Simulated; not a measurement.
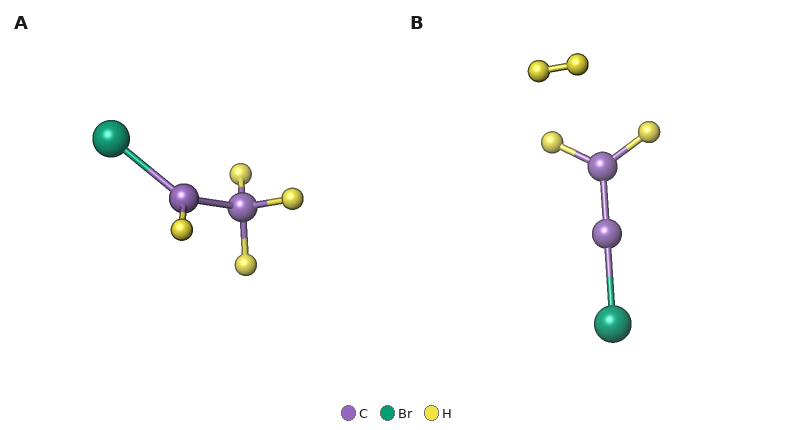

2 stationary structures of one formula. State: charge +1, singlet. Geometries: PBE0-D4/def2-TZVP. Electronic energies: RHF-CCSD(T) (frozen core)/def2-TZVPP, without zero-point energy. No frequency run is at hand to confirm each as a minimum. Each is one conformer, not always the lowest.

> Which structure is the most stable?

A is lowest (Cs); B lies 55.4 kcal/mol above it.

Time and hardware: of two timed runs behind this (CCSD(T)/def2-TZVPP), the shorter took 13 s of wall time and the longer 14 s, on 2 threads of Intel Xeon 6975P-C. Shared hosts; development build.
